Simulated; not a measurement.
# Structure: Honeycomb InSb monolayer

Honeycomb InSb monolayer; a = 4.647 Å in the plane. This is the relaxed structure, by PBE with D3(BJ) dispersion.

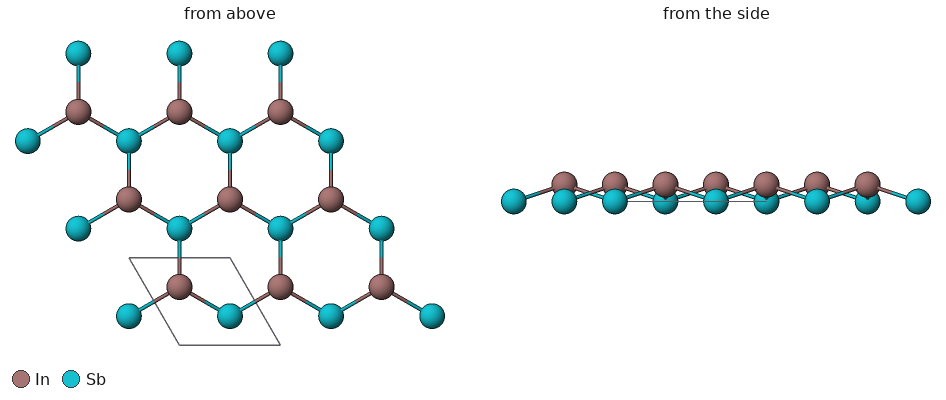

From bottom to top the planes hold Sb, In, and the layer measures 0.77 Å from the lowest to the highest nuclei. Each In has three Sb neighbours, 2.79 Å away, in a flat triangle.

Run time: 46 s on 2 threads of Arm Neoverse V1, shared host (cell relaxation, PBE-D3(BJ), InSb, 2 atoms, k-mesh 12×12×1, cutoff 420 eV).
